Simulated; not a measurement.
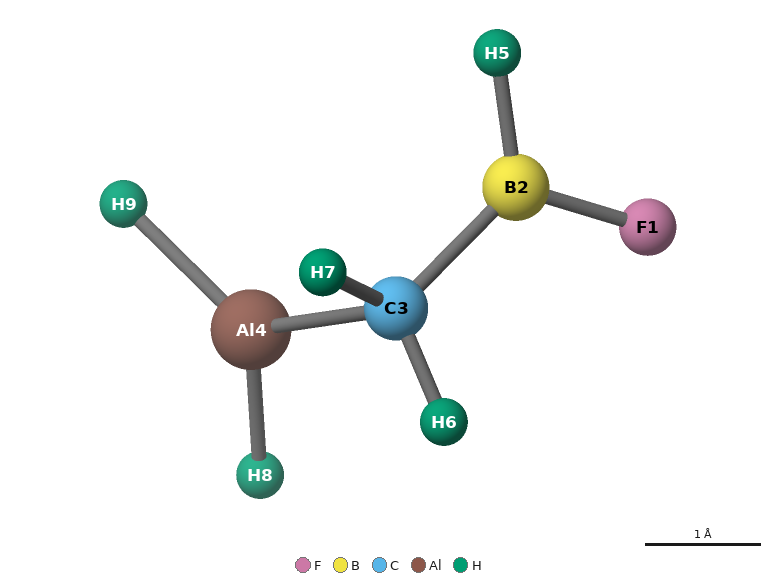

Atoms carry their numbers in the input. The geometry was computed by an optimisation with PBE0-D4/def2-TZVP. No frequency run is at hand to confirm it as a minimum.

Q: Describe the coordination of atom 2.

A: B2 has 3 neighbours (F1 at 1.34, C3 at 1.53, H5 at 1.20 Å); the arrangement is trigonal planar.

Q: What is the geometry at Al4?

A: Al4 has 3 neighbours (C3 at 1.97, H8 at 1.58, H9 at 1.58 Å); the arrangement is trigonal planar.

Q: What is the geometry at C3?

A: C3 has 4 neighbours (B2 at 1.53, Al4 at 1.97, H6 at 1.09, H7 at 1.10 Å); the arrangement is tetrahedral.

Q: What is the dihedral angle F1–B2–C3–Al4?

A: 92° in size, that is about perpendicular.

The PBE0-D4/def2-TZVP run behind this (9 atoms in its input) needed 34 s of wall time on 2 threads of Arm Neoverse V2. The host was shared, so the time is rough. The program was a development build.
